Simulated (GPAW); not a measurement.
# puckered GeSe monolayer: work function by functional and basis

Wanted: work functions and dipole of puckered GeSe monolayer, with the cost of each level. Where a layer proves gapped, the work function hangs on where the smearing puts the Fermi level, and the band edges take its place.

Program: GPAW 26.7.0. Level of theory: GPAW, PAW setups; layer in a repeated cell with vacuum, relaxation of atoms and in-plane cell, in the first sound run; inputs show where later runs differ. Results are calculated unless marked as measured.

**1. The starting structure**

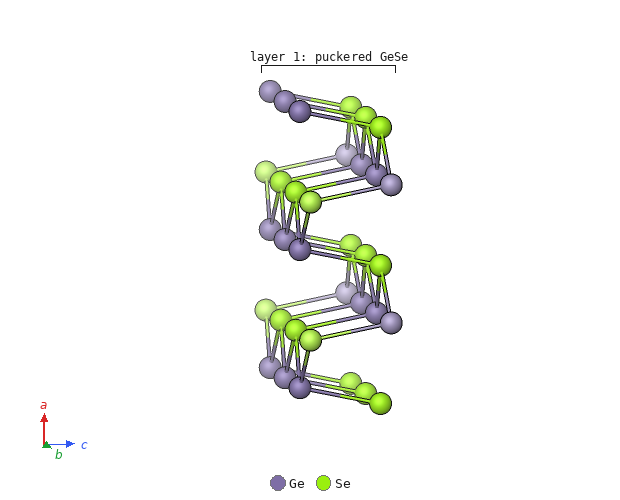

The starting structure, seen from the side, with the c axis across the page (germanium purple, selenium green). 2×2×1 cells are drawn. Some periodic images of atoms are drawn too.

The cell holds 4 atoms: 2 Ge and 2 Se. Cell: a = 4.260 Å, b = 3.980 Å, c = 16.596 Å, α = 90.0°, β = 90.0°, γ = 90.0°. Vacuum lies along c.

Structure file:

```cif
data_structure
_symmetry_space_group_name_H-M 'P 1'
_symmetry_Int_Tables_number 1
_cell_length_a 4.2600
_cell_length_b 3.9800
_cell_length_c 16.5960
_cell_angle_alpha 90.000
_cell_angle_beta 90.000
_cell_angle_gamma 90.000
_cell_volume 281.38
loop_
_atom_site_label
_atom_site_type_symbol
_atom_site_fract_x
_atom_site_fract_y
_atom_site_fract_z
_atom_site_occupancy
Ge1 Ge 0.06000 0.00000 0.42179 1
Se2 Se 0.44000 0.50000 0.42781 1
Se3 Se 0.94000 0.00000 0.57219 1
Ge4 Ge 0.56000 0.50000 0.57821 1
```

**2. Relaxing the atoms**

The atoms are relaxed first, since the surface dipole, and with it the work function, follows the positions of the outer layers.

File run.py:

```python
import json
import numpy as np
from ase import Atoms
from ase.filters import FrechetCellFilter
from ase.optimize import BFGS
from gpaw import GPAW, PW

slab = Atoms(
    ['Ge', 'Se', 'Se', 'Ge'],
    positions=[
        [0.25560, 0.00000, 7.00000],
        [1.87440, 1.99000, 7.10000],
        [4.00440, 0.00000, 9.49600],
        [2.38560, 1.99000, 9.59600]],
    cell=[[4.26, 0.0, 0.0], [0.0, 3.98, 0.0], [0.0, 0.0, 16.596]],
    pbc=[True, True, True])

slab.calc = GPAW(mode=PW(600), xc='PBE', kpts={'size': (7, 7, 1), 'gamma': True},
                 occupations={'name': 'fermi-dirac', 'width': 0.05}, nbands='200%',
                 convergence={'density': 1e-05}, maxiter=200,
                 symmetry={'tolerance': 1e-3}, txt='slab.txt')
result = {}
# The in-plane cell is free; stress needs a cell that repeats along all three vectors
path = []
opt = BFGS(FrechetCellFilter(slab, mask=[1, 1, 0, 0, 0, 1]), maxstep=0.2)
opt.attach(lambda: path.append((slab.get_potential_energy(), slab.positions.tolist(), slab.get_forces().tolist())))
result['relaxed'] = bool(opt.run(fmax=0.02, steps=45))
result['path'] = path
result['cell'] = slab.cell.tolist()
print('in-plane lattice', slab.cell.cellpar().round(4)[[0, 1, 5]])
energy = slab.get_potential_energy()
fermi = slab.calc.get_fermi_level()
v = slab.calc.get_electrostatic_potential().mean((0, 1)) - fermi
n = slab.calc.get_pseudo_density().mean((0, 1))
L = slab.cell[2, 2]
z = np.arange(len(v)) * L / len(v)
low, high = slab.positions[:, 2].min(), slab.positions[:, 2].max()
below, above = np.interp([low - 4.8, high + 4.8], z, v)
slopes = [np.interp(x, z, np.gradient(v, z)) for x in (low - 4.8, high + 4.8)]
eps = np.array([[slab.calc.get_eigenvalues(k, s) for k in range(len(slab.calc.get_ibz_k_points()))]
                for s in range(slab.calc.get_number_of_spins())]) - fermi
top, bottom = eps[eps < 0].max(), eps[eps > 0].min()
dipole = slab.get_dipole_moment()[2]
print(f'energy {energy:.4f} eV, Fermi level {fermi:.4f} eV, dipole {dipole:.5f} e A')
print(f'potential 4.8 A off the faces, from the Fermi level: lower {below:.4f} eV, upper {above:.4f} eV')
print(f'slope of the potential there: lower {slopes[0]:.5f}, upper {slopes[1]:.5f} eV/A')
print(f'nearest levels on the mesh: {top:.4f} and {bottom:.4f} eV')
print('magnetic moment', round(slab.get_magnetic_moment(), 3))
result.update(energy=energy, fermi=fermi, dipole=dipole, below=below, above=above, slopes=slopes, edges=[top, bottom],
              z=z.tolist(), v=v.tolist(), n=n.tolist(), positions=slab.positions.tolist(),
              forces=slab.get_forces(apply_constraint=False).tolist(), moments=slab.get_magnetic_moments().tolist())
json.dump(result, open('result.json', 'w'))
```

Run with:

```sh
$ OMP_NUM_THREADS=1 OPENBLAS_NUM_THREADS=1 python run.py
```

Log:

```text
Step          Energy          fmax
BFGS:    0      -16.742828        0.533195
BFGS:    1      -16.761954        0.449168
BFGS:    2      -16.807859        0.133497
BFGS:    3      -16.809482        0.132355
BFGS:    4      -16.811327        0.133872
BFGS:    5      -16.814799        0.129381
BFGS:    6      -16.819458        0.143452
BFGS:    7      -16.823493        0.151952
BFGS:    8      -16.825894        0.133981
BFGS:    9      -16.827023        0.109318
BFGS:   10      -16.827967        0.077760
BFGS:   11      -16.828879        0.062991
BFGS:   12      -16.829195        0.047316
BFGS:   13      -16.829288        0.038763
BFGS:   14      -16.829399        0.035317
BFGS:   15      -16.829617        0.048799
BFGS:   16      -16.829906        0.056807
BFGS:   17      -16.830141        0.051438
BFGS:   18      -16.830251        0.038619
BFGS:   19      -16.830297        0.028570
BFGS:   20      -16.830368        0.023184
BFGS:   21      -16.830517        0.028617
BFGS:   22      -16.830740        0.029305
BFGS:   23      -16.830958        0.020594
BFGS:   24      -16.831072        0.010959
in-plane lattice [ 4.2536  3.9783 90.    ]
energy -16.8311 eV, Fermi level -0.5653 eV, dipole 0.00114 e A
potential 4.8 A off the faces, from the Fermi level: lower 3.9898 eV, upper 3.9899 eV
slope of the potential there: lower -0.00030, upper 0.00028 eV/A
nearest levels on the mesh: -0.6056 and 0.6391 eV
magnetic moment 0.0
```

It took 17 min on 1 thread of Arm Neoverse V1, shared host; peak memory 0.66 GiB.

This step gave:

```
dipole along the normal                    : 0.001139 e·Å
levels nearest the Fermi level on the mesh : -0.6056, 0.6391 eV from the Fermi level
```

Electrostatic potential energy of an electron (without an applied field's), less the Fermi level, planar mean against z:

| z (Å) | electrostatic potential energy of an electron (without an applied field's), less the Fermi level, planar mean (eV) |
| --- | --- |
| 0 | 3.99 |
| 1 | 3.99 |
| 2 | 3.99 |
| 3 | 3.99 |
| 4 | 3.98 |
| 5 | 3.85 |
| 6 | 1.33 |
| 7 | -21.1 |
| 8 | -0.157 |
| 9 | -6.70 |
| 10 | -9.68 |
| 11 | 3.18 |
| 12 | 3.95 |
| 13 | 3.99 |
| 14 | 3.99 |
| 15 | 3.99 |
| 16 | 3.99 |

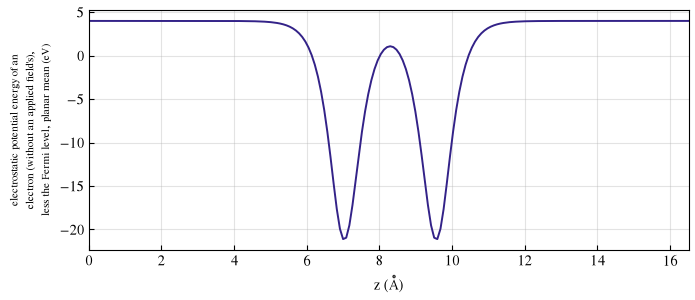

Electrostatic potential energy of an electron (without an applied field's), less the Fermi level, planar mean against z.

The pseudo valence density, planar mean oscillates, so the rows of the table below give means over windows of 0.86 Å about each position, cut where the curve ends. Its maxima inside the range that stand out by 2 % of the span (Å: e/Å³): 6.57: 0.367, 7.43: 0.336, 9.16: 0.336, 10.03: 0.367. Its minima: 7.09: 0.123, 8.30: 0.145, 9.51: 0.123.

Pseudo valence density, planar mean against z; means over each step:

```csv
z (Å),"pseudo valence density, planar mean (e/Å³)"
3.01,2.5e-5
3.87,3.1e-4
4.73,0.00398
5.59,0.0499
6.45,0.267
7.31,0.245
8.17,0.177
9.03,0.260
9.89,0.263
10.75,0.0992
11.61,0.00870
12.47,6.7e-4
13.33,5.4e-5
14.19,4.6e-6
```

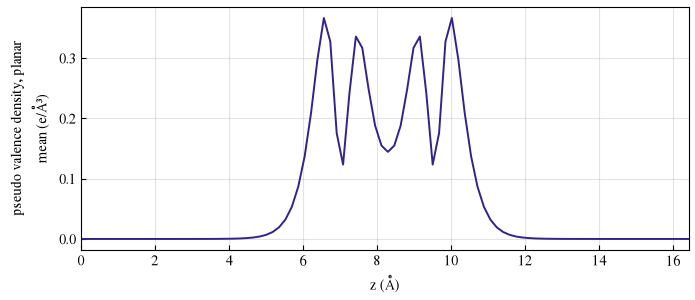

Pseudo valence density, planar mean against z.

The relaxation lowered the energy of the cell by 0.0882 eV (energies extrapolated to zero smearing; the optimiser's log prints free energies). The largest force left on a free atom is 0.0073 eV/Å.

**3. Plane waves, PBE**

The work function is the vacuum plateau of the electrostatic potential less the Fermi level; a dipole layer lets the two faces have plateaus of their own.

This step: GPAW, PAW setups; slab in vacuum (GPAW 26.7.0).

Edit run.py of step 2 so:

```diff
@@ -3,4 +3,2 @@
 from ase import Atoms
-from ase.filters import FrechetCellFilter
-from ase.optimize import BFGS
 from gpaw import GPAW, PW
@@ -10,22 +8,15 @@
     positions=[
-        [0.25560, 0.00000, 7.00000],
-        [1.87440, 1.99000, 7.10000],
-        [4.00440, 0.00000, 9.49600],
-        [2.38560, 1.99000, 9.59600]],
-    cell=[[4.26, 0.0, 0.0], [0.0, 3.98, 0.0], [0.0, 0.0, 16.596]],
-    pbc=[True, True, True])
+        [0.17928, 0.00000, 7.09717],
+        [1.94743, 1.98916, 7.00000],
+        [4.07421, 0.00000, 9.61104],
+        [2.30606, 1.98916, 9.51382]],
+    cell=[[4.25356, -0.0, 0.0], [0.0, 3.97833, 0.0], [0.0, 0.0, 16.611]],
+    pbc=[True, True, False])
 
-slab.calc = GPAW(mode=PW(600), xc='PBE', kpts={'size': (7, 7, 1), 'gamma': True},
+slab.calc = GPAW(mode=PW(400), xc='PBE', kpts={'size': (7, 7, 1), 'gamma': True},
                  occupations={'name': 'fermi-dirac', 'width': 0.05}, nbands='200%',
                  convergence={'density': 1e-05}, maxiter=200,
+                 poissonsolver={'dipolelayer': 'xy'},
                  symmetry={'tolerance': 1e-3}, txt='slab.txt')
 result = {}
-# The in-plane cell is free; stress needs a cell that repeats along all three vectors
-path = []
-opt = BFGS(FrechetCellFilter(slab, mask=[1, 1, 0, 0, 0, 1]), maxstep=0.2)
-opt.attach(lambda: path.append((slab.get_potential_energy(), slab.positions.tolist(), slab.get_forces().tolist())))
-result['relaxed'] = bool(opt.run(fmax=0.02, steps=45))
-result['path'] = path
-result['cell'] = slab.cell.tolist()
-print('in-plane lattice', slab.cell.cellpar().round(4)[[0, 1, 5]])
 energy = slab.get_potential_energy()
```

Log:

```text
energy -16.8067 eV, Fermi level -0.5679 eV, dipole 0.00115 e A
potential 4.8 A off the faces, from the Fermi level: lower 3.9894 eV, upper 3.9895 eV
slope of the potential there: lower -0.00029, upper 0.00029 eV/A
nearest levels on the mesh: -0.6061 and 0.6396 eV
magnetic moment 0.0
```

Wall time 24 s (1 thread); peak memory 0.21 GiB.

Numbers from this step:

```
dipole along the normal                    : 0.001147 e·Å
levels nearest the Fermi level on the mesh : -0.6061, 0.6396 eV from the Fermi level
upper work function                        : 3.990 eV
lower work function                        : 3.989 eV
upper ionisation energy                    : 4.596 eV
```

Electrostatic potential energy of an electron (without an applied field's), less the Fermi level, planar mean against z:

```csv
z (Å),"electrostatic potential energy of an electron (without an applied field's), less the Fermi level, planar mean (eV)"
0,3.99
2,3.99
4,3.98
6,1.39
8,-0.200
10,-9.95
12,3.95
14,3.99
16,3.99
```

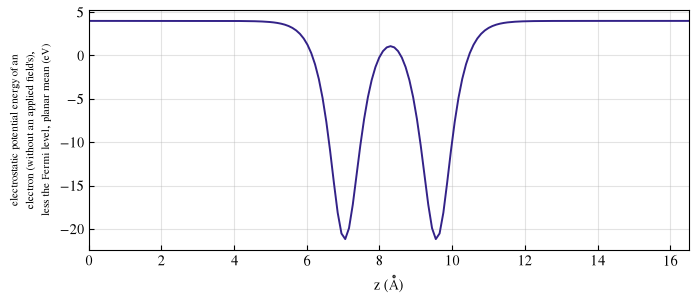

Electrostatic potential energy of an electron (without an applied field's), less the Fermi level, planar mean, plotted against z.

The pseudo valence density, planar mean oscillates, so the rows of the table below give means over windows of 0.83 Å about each position, cut where the curve ends. Its maxima inside the range that stand out by 2 % of the span (Å: e/Å³): 6.64: 0.369, 7.47: 0.340, 9.14: 0.340, 9.97: 0.369. Its minima: 7.06: 0.117, 8.31: 0.145, 9.55: 0.117.

The pseudo valence density, planar mean by z; means over each step:

```
z (Å)  pseudo valence density, planar mean (e/Å³)
 2.90                                      1.8e-5
 3.73                                      2.0e-4
 4.56                                     0.00233
 5.39                                      0.0275
 6.22                                       0.216
 7.05                                       0.239
 7.88                                       0.226
 8.71                                       0.224
 9.54                                       0.238
10.37                                       0.219
11.20                                      0.0285
12.03                                     0.00242
12.86                                      2.1e-4
13.69                                      1.9e-5
```

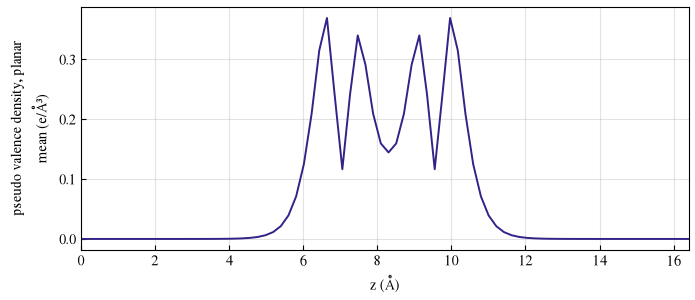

Pseudo valence density, planar mean against z.

The layer is gapped, so the Fermi level lies somewhere inside the gap, set by smearing and numerics, and these work functions are no property of the material; the band edges below the vacuum level are. The potential is flat to 2.9e-4 eV/Å where it is read, so the vacuum is wide enough.

**4. Self-consistent run: xc = "RPBE"**

The same geometry under RPBE, to see how far the functional moves the levels against the vacuum.

Edit run.py of step 3 so:

```diff
@@ -15,3 +15,3 @@
 
-slab.calc = GPAW(mode=PW(400), xc='PBE', kpts={'size': (7, 7, 1), 'gamma': True},
+slab.calc = GPAW(mode=PW(400), xc='RPBE', kpts={'size': (7, 7, 1), 'gamma': True},
                  occupations={'name': 'fermi-dirac', 'width': 0.05}, nbands='200%',
```

Log:

```text
energy -15.6114 eV, Fermi level -0.4359 eV, dipole 0.00114 e A
potential 4.8 A off the faces, from the Fermi level: lower 3.8593 eV, upper 3.8594 eV
slope of the potential there: lower -0.00031, upper 0.00031 eV/A
nearest levels on the mesh: -0.6186 and 0.6497 eV
magnetic moment 0.0
```

Run time: 25 s. Hardware: 1 thread; peak memory 0.21 GiB.

This step gave:

| Quantity | Value |
| --- | --- |
| dipole along the normal | 0.001140 e·Å |
| levels nearest the Fermi level on the mesh | -0.6186, 0.6497 eV from the Fermi level |
| upper work function | 3.859 eV |
| lower work function | 3.859 eV |
| upper ionisation energy | 4.478 eV |

Table of electrostatic potential energy of an electron (without an applied field's), less the Fermi level, planar mean by z:

```csv
z (Å),"electrostatic potential energy of an electron (without an applied field's), less the Fermi level, planar mean (eV)"
0,3.86
2,3.86
4,3.85
6,1.26
8,-0.341
10,-10.1
12,3.81
14,3.86
16,3.86
```

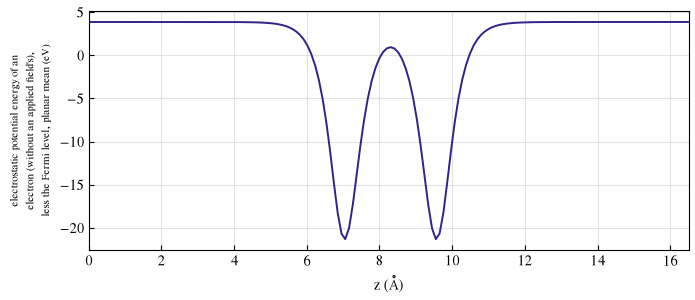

Electrostatic potential energy of an electron (without an applied field's), less the Fermi level, planar mean, plotted against z.

The pseudo valence density, planar mean oscillates, so the rows of the table below give means over windows of 0.83 Å about each position, cut where the curve ends. Its maxima inside the range that stand out by 2 % of the span (Å: e/Å³): 6.64: 0.369, 7.47: 0.339, 9.14: 0.339, 9.97: 0.369. Its minima: 7.06: 0.117, 8.31: 0.145, 9.55: 0.117.

The pseudo valence density, planar mean by z; means over each step:

| z (Å) | pseudo valence density, planar mean (e/Å³) |
| --- | --- |
| 2.90 | 2.0e-5 |
| 3.73 | 2.1e-4 |
| 4.56 | 0.00235 |
| 5.39 | 0.0273 |
| 6.22 | 0.216 |
| 7.05 | 0.239 |
| 7.88 | 0.226 |
| 8.71 | 0.224 |
| 9.54 | 0.238 |
| 10.37 | 0.219 |
| 11.20 | 0.0284 |
| 12.03 | 0.00244 |
| 12.86 | 2.2e-4 |
| 13.69 | 2.0e-5 |

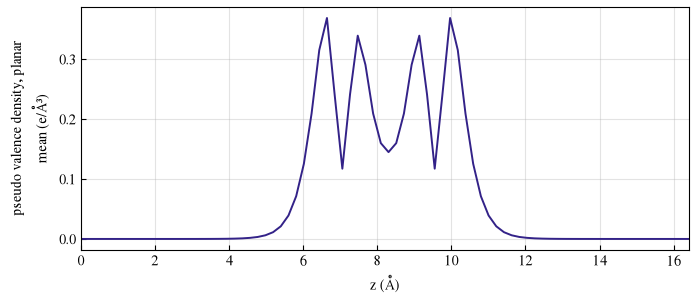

Pseudo valence density, planar mean, plotted against z.

Force by atom:

```
atom  x (eV/Å)  y (eV/Å)  z (eV/Å)   size
 Ge1    -0.024     0.000    -0.092  0.095
 Se2     0.024     0.000    -0.103  0.106
 Se3     0.024     0.000     0.103  0.106
 Ge4    -0.024     0.000     0.092  0.095
```

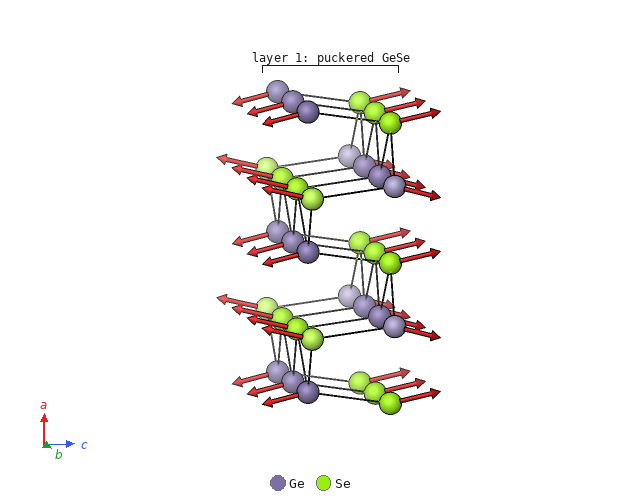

Force as arrows, the longest 0.106 eV/Å. 2×2×1 cells are drawn. Some periodic images of atoms are drawn too.

The highest filled level lies 0.619 eV under the Fermi level, so the ionisation energy from the upper face is 3.859 + 0.619 = 4.478 eV, against 4.596 eV in the base run.

**5. OptPBE vdW: xc = "optPBE-vdW"**

The same geometry under optPBE-vdW, to see how far the functional moves the levels against the vacuum (the van der Waals functionals take revPBE setups).

Edit run.py of step 4 so:

```diff
@@ -15,3 +15,3 @@
 
-slab.calc = GPAW(mode=PW(400), xc='RPBE', kpts={'size': (7, 7, 1), 'gamma': True},
+slab.calc = GPAW(mode=PW(400), xc='optPBE-vdW', kpts={'size': (7, 7, 1), 'gamma': True},
                  occupations={'name': 'fermi-dirac', 'width': 0.05}, nbands='200%',
```

Log:

```text
energy -62.9936 eV, Fermi level -0.6681 eV, dipole 0.00115 e A
potential 4.8 A off the faces, from the Fermi level: lower 4.1414 eV, upper 4.1415 eV
slope of the potential there: lower -0.00035, upper 0.00035 eV/A
nearest levels on the mesh: -0.6248 and 0.6509 eV
magnetic moment 0.0
```

The job ended after 34 s (1 thread; peak memory 0.38 GiB).

Numbers from this step:

| Quantity | Value |
| --- | --- |
| dipole along the normal | 0.001146 e·Å |
| levels nearest the Fermi level on the mesh | -0.6248, 0.6509 eV from the Fermi level |
| upper work function | 4.141 eV |
| lower work function | 4.141 eV |
| upper ionisation energy | 4.766 eV |

The highest filled level lies 0.625 eV under the Fermi level, so the ionisation energy from the upper face is 4.141 + 0.625 = 4.766 eV, against 4.596 eV in the base run.

**6. Self-consistent run: xc = "vdW-DF2"**

The same geometry under vdW-DF2, to see how far the functional moves the levels against the vacuum (the van der Waals functionals take revPBE setups).

Edit run.py of step 5 so:

```diff
@@ -15,3 +15,3 @@
 
-slab.calc = GPAW(mode=PW(400), xc='optPBE-vdW', kpts={'size': (7, 7, 1), 'gamma': True},
+slab.calc = GPAW(mode=PW(400), xc='vdW-DF2', kpts={'size': (7, 7, 1), 'gamma': True},
                  occupations={'name': 'fermi-dirac', 'width': 0.05}, nbands='200%',
```

Log:

```text
energy -273.4863 eV, Fermi level -1.1125 eV, dipole 0.00114 e A
potential 4.8 A off the faces, from the Fermi level: lower 4.6459 eV, upper 4.6460 eV
slope of the potential there: lower -0.00344, upper 0.00344 eV/A
nearest levels on the mesh: -0.2574 and 0.2278 eV
magnetic moment 0.0
```

Wall time 51 s (1 thread); peak memory 0.38 GiB.

This step gave:

* dipole along the normal: 0.001141 e·Å
* levels nearest the Fermi level on the mesh: -0.2574, 0.2278 eV from the Fermi level
* upper work function: 4.646 eV
* lower work function: 4.646 eV
* upper ionisation energy: 4.903 eV

The highest filled level lies 0.257 eV under the Fermi level, so the ionisation energy from the upper face is 4.646 + 0.257 = 4.903 eV, against 4.596 eV in the base run. The gap on the mesh falls from 1.25 to 0.485 eV, more than a change of this kind should bring; an empty state of the vacuum under the conduction band is the likely cause.

(Part 1 of 2 ends here.)

[Logs are printed without paths, hosts, clocks, repeated set-up lines and the standing remarks that a program may print on its own settings, such as how far it seeks lower states.]

[Hosts, paths, dates, database ids (printed as entryN), source tags and the programs' standing remarks are cut or masked in the printed files.]
